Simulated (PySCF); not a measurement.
# B₂ClH₃O: NMR shifts at several levels of theory, part 2 of 2

PySCF 2.14.0. Atoms count from 0. Earlier steps stand in the parts before.

## 10. NMR shieldings: LC-wPBE/pcSseg-2

The job: settings as JSON, then the geometry in Å.

```
{"job": {"kind": "nmr", "xc": "LC-wPBE", "basis": "pcSseg-2", "pop": false}, "charge": 0, "multiplicity": 1}
B      0.381688     0.199180     0.643522
O     -0.881940     0.295515     1.074205
B     -2.137947     0.476512     1.465395
Cl    -2.919287     2.030111     1.196086
H      1.275930     0.486820     1.404000
H      0.574498    -0.180876    -0.487435
H     -2.750599    -0.408176     2.002388
```

Level: GIAO LC-wPBE/pcSseg-2 NMR shielding, non-relativistic, gas phase.

What it wrote:

```text
coarse grid: 6744 points
cycle   1  E = -586.7945118859  dE =  4.467e-01  |g| = 6.426e-01  |ddm| = 1.744e+00
cycle   2  E = -586.8032648461  dE = -8.753e-03  |g| = 6.976e-01  |ddm| = 6.477e-01
cycle   3  E = -586.8796385769  dE = -7.637e-02  |g| = 6.090e-02  |ddm| = 3.028e-01
cycle   4  E = -586.8806071499  dE = -9.686e-04  |g| = 3.229e-02  |ddm| = 9.664e-02
cycle   5  E = -586.8808455246  dE = -2.384e-04  |g| = 5.001e-03  |ddm| = 2.655e-02
cycle   6  E = -586.8808566949  dE = -1.117e-05  |g| = 1.217e-03  |ddm| = 1.089e-02
cycle   7  E = -586.8808574415  dE = -7.466e-07  |g| = 4.243e-04  |ddm| = 3.919e-03
final grid: 61488 points
cycle   8  E = -586.8924658285  dE = -1.009e-04  |g| = 4.468e-03  |ddm| = 5.417e-02
cycle   9  E = -586.8924668123  dE = -9.838e-07  |g| = 2.268e-03  |ddm| = 3.049e-03
cycle  10  E = -586.8924673571  dE = -5.447e-07  |g| = 9.706e-04  |ddm| = 1.629e-03
cycle  11  E = -586.8924675048  dE = -1.478e-07  |g| = 1.426e-04  |ddm| = 4.135e-04
cycle  12  E = -586.8924675097  dE = -4.885e-09  |g| = 4.348e-05  |ddm| = 1.571e-04
cycle  13  E = -586.8924675104  dE = -6.519e-10  |g| = 1.375e-05  |ddm| = 5.948e-05
converged SCF energy = -586.8924675104

GIAO shielding tensors (ppm)
atom      isotropic    diamagn.    paramagn.     s11        s22        s33       span
  0 B       50.976     194.132    -143.156     -7.403     52.917    107.414    114.816
  1 O       32.332     403.595    -371.263    -70.102     53.792    113.307    183.408
  2 B       62.776     192.186    -129.410     31.806     58.052     98.469     66.663
  3 Cl     776.705    1147.533    -370.828    523.155    867.810    939.151    415.996
  4 H       25.860      28.514      -2.654     25.290     25.671     26.620      1.330
  5 H       25.873      30.404      -4.531     25.285     25.653     26.680      1.395
  6 H       25.795      27.045      -1.251     23.092     24.525     29.768      6.676
```

It took 19 s on 1 thread of Arm Neoverse V1, shared host; peak memory 0.83 GiB.

Key values: δ B0 48.0, B2 36.2, O1 300.3, Cl3 168, H6 5.52, H4 5.45 ppm (means over like atoms).

## 11. NMR shieldings: PBE0/STO-3G

Same as in step 10 but for these lines:

```diff
@@ -1,2 +1,2 @@
-{"job": {"kind": "nmr", "xc": "LC-wPBE", "basis": "pcSseg-2", "pop": false}, "charge": 0, "multiplicity": 1}
+{"job": {"kind": "nmr", "xc": "PBE0", "basis": "STO-3G", "pop": true}, "charge": 0, "multiplicity": 1}
 B      0.381688     0.199180     0.643522
```

Level: GIAO PBE0/STO-3G NMR shielding, non-relativistic, gas phase.

What it wrote:

```text
coarse grid: 6744 points
cycle   1  E = -580.0501144357  dE =  9.625e-02  |g| = 4.912e-01  |ddm| = 3.184e+00
cycle   2  E = -579.9448562541  dE =  1.053e-01  |g| = 8.715e-01  |ddm| = 1.519e+00
cycle   3  E = -580.1341112419  dE = -1.893e-01  |g| = 7.413e-02  |ddm| = 8.783e-01
cycle   4  E = -580.1363663839  dE = -2.255e-03  |g| = 1.908e-02  |ddm| = 1.623e-01
cycle   5  E = -580.1364788964  dE = -1.125e-04  |g| = 3.661e-03  |ddm| = 2.683e-02
cycle   6  E = -580.1364843004  dE = -5.404e-06  |g| = 3.206e-04  |ddm| = 6.295e-03
final grid: 61488 points
cycle   7  E = -580.1076824709  dE = -8.097e-07  |g| = 7.690e-03  |ddm| = 1.702e-02
cycle   8  E = -580.1076644192  dE =  1.805e-05  |g| = 1.132e-02  |ddm| = 2.073e-02
cycle   9  E = -580.1076993781  dE = -3.496e-05  |g| = 4.393e-04  |ddm| = 1.233e-02
cycle  10  E = -580.1076994572  dE = -7.902e-08  |g| = 7.651e-05  |ddm| = 8.679e-04
cycle  11  E = -580.1076994590  dE = -1.807e-09  |g| = 2.350e-05  |ddm| = 1.234e-04
cycle  12  E = -580.1076994591  dE = -1.728e-10  |g| = 2.879e-06  |ddm| = 3.267e-05
converged SCF energy = -580.1076994591

GIAO shielding tensors (ppm)
atom      isotropic    diamagn.    paramagn.     s11        s22        s33       span
  0 B       85.295     199.654    -114.359     44.237     79.521    132.127     87.889
  1 O      167.021     384.041    -217.020    -29.774    257.368    273.469    303.242
  2 B       97.098     198.361    -101.262     72.907     93.395    124.993     52.087
  3 Cl    1004.021    1128.048    -124.027    867.359    969.429   1175.275    307.916
  4 H       27.230      30.115      -2.885     26.960     27.174     27.556      0.596
  5 H       27.243      31.653      -4.410     26.969     27.173     27.586      0.617
  6 H       27.333      29.070      -1.738     25.103     25.932     30.963      5.860
```

Wall time 1.5 s (1 thread of Arm Neoverse V1, shared host); peak memory 0.44 GiB.

Key values: δ B0 43.5, B2 31.7, O1 174.7, Cl3 22, H4 5.37, H6 5.27 ppm (means over like atoms).

## 12. Shielding tensors: PBE0/6-31G

Same as in step 11 but for these lines:

```diff
@@ -1,2 +1,2 @@
-{"job": {"kind": "nmr", "xc": "PBE0", "basis": "STO-3G", "pop": true}, "charge": 0, "multiplicity": 1}
+{"job": {"kind": "nmr", "xc": "PBE0", "basis": "6-31G", "pop": true}, "charge": 0, "multiplicity": 1}
 B      0.381688     0.199180     0.643522
```

With the program's defaults for keys left out, this is: GIAO PBE0/6-31G NMR shielding, non-relativistic, gas phase.

What it wrote:

```text
coarse grid: 6744 points
cycle   1  E = -586.6158911918  dE =  3.959e-01  |g| = 5.462e-01  |ddm| = 2.446e+00
cycle   2  E = -586.5081233363  dE =  1.078e-01  |g| = 9.356e-01  |ddm| = 1.001e+00
cycle   3  E = -586.6763672176  dE = -1.682e-01  |g| = 7.961e-02  |ddm| = 6.393e-01
cycle   4  E = -586.6780105695  dE = -1.643e-03  |g| = 2.490e-02  |ddm| = 1.418e-01
cycle   5  E = -586.6782087269  dE = -1.982e-04  |g| = 1.995e-03  |ddm| = 3.407e-02
cycle   6  E = -586.6782098424  dE = -1.115e-06  |g| = 6.968e-04  |ddm| = 3.409e-03
final grid: 61488 points
cycle   7  E = -586.6493525370  dE = -6.024e-06  |g| = 5.752e-03  |ddm| = 1.223e-02
cycle   8  E = -586.6493440287  dE =  8.508e-06  |g| = 9.165e-03  |ddm| = 9.255e-03
cycle   9  E = -586.6493596728  dE = -1.564e-05  |g| = 6.821e-04  |ddm| = 5.838e-03
cycle  10  E = -586.6493598225  dE = -1.497e-07  |g| = 9.700e-05  |ddm| = 9.925e-04
cycle  11  E = -586.6493598250  dE = -2.509e-09  |g| = 3.289e-05  |ddm| = 1.613e-04
cycle  12  E = -586.6493598253  dE = -2.674e-10  |g| = 3.184e-06  |ddm| = 3.826e-05
converged SCF energy = -586.6493598253

GIAO shielding tensors (ppm)
atom      isotropic    diamagn.    paramagn.     s11        s22        s33       span
  0 B       72.494     196.291    -123.797     19.934     79.258    118.289     98.355
  1 O       35.863     401.435    -365.572    -63.362     62.521    108.430    171.792
  2 B       81.347     195.422    -114.075     50.503     82.976    110.563     60.060
  3 Cl     774.669    1145.990    -371.320    511.788    900.543    911.677    399.889
  4 H       26.164      29.115      -2.951     26.010     26.134     26.348      0.338
  5 H       26.172      30.201      -4.029     26.021     26.123     26.373      0.352
  6 H       26.522      27.718      -1.196     24.202     25.183     30.182      5.979
```

It took 2.7 s on 1 thread of Arm Neoverse V1, shared host; peak memory 0.43 GiB.

In short: δ B0 40.7, B2 31.8, O1 282.6, Cl3 157, H4 6.44, H6 6.09 ppm (means over like atoms).

## 13. Comparing the runs: NMR shifts

Shifts (ppm), means over like atoms, with basis size and wall time:

```csv
run,H6,H4,B0,B2,O1,Cl3,functions,time
PBE0/pcSseg-2,5.58,5.48,45.9,34.7,314.2,187,193,11 s
mPW1PW91/pcSseg-2,5.55,5.44,45.5,34.7,310.8,183,193,11 s
WP04/pcSseg-2,5.04,4.79,43.4,35.6,273.6,143,193,11 s
B97-2/pcSseg-2,5.49,5.36,43.5,33.3,299.4,174,193,11 s
BHandHLYP/pcSseg-2,5.37,5.23,46.0,36.1,289.6,161,193,11 s
CAM-B3LYP/pcSseg-2,5.52,5.42,47.4,36.2,313.6,182,193,15 s
wB97X-D/pcSseg-2,5.49,5.35,44.3,34.3,296.9,171,193,15 s
LC-wPBE/pcSseg-2,5.52,5.45,48.0,36.2,300.3,168,193,19 s
PBE0/STO-3G,5.27,5.37,43.5,31.7,174.7,22,27,1.5 s
PBE0/6-31G,6.09,6.44,40.7,31.8,282.6,157,46,2.7 s
```

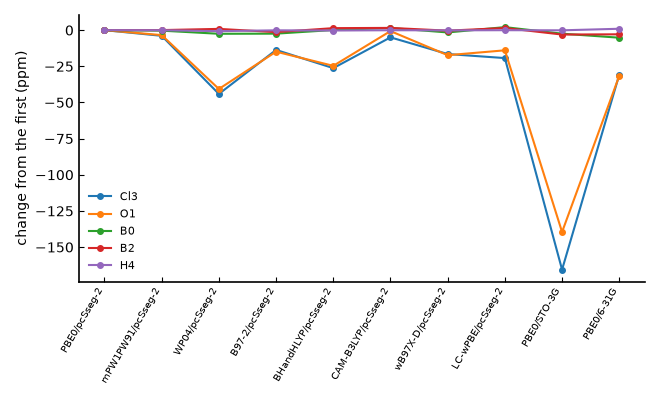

How five of the tabulated atoms move from run to run.

## 14. What came out

The summary covers parts 1 to 2.

| quantity | value |
| --- | --- |
| point group | Cs |
| rotational constants (main isotopes) | 27.06, 2.87, 2.65 GHz |
| 1H shifts against TMS (PBE0/pcSseg-2, means over atoms taken as alike) | 5.58, 5.48 ppm |
| 11B shifts against BF3·OEt2 (PBE0/pcSseg-2) | 45.9, 34.7 ppm |
| 17O shifts against H2O (PBE0/pcSseg-2) | 314.2 ppm |
| 35Cl shifts against HCl (PBE0/pcSseg-2) | 187 ppm |
| range of the shift of Cl3 | 22 to 187 ppm |
| property runs in this session | 10, of which 0 failed and 1 gave unsound results |

In words: Single values in the summary come from the first run of each kind that ended normally (PBE0/pcSseg-2), which need not be the best level. The optimisation took 5 steps and gained 0.122 eV; among the close pairs (by a distance rule), B0–H4 changed most, from 1.155 to 1.209 Å. No frequency check was run at this level, so the end point may be a saddle. At PBE0/pcSseg-2: The largest span, 415 ppm, is at Cl3, where the paramagnetic term is -394 ppm. In ppm, Cl3 moves most: its shift spreads over 166 ppm, from 22 (PBE0/STO-3G) to 187 (PBE0/pcSseg-2). A minimal basis is unusable for shieldings, so that end is no result.
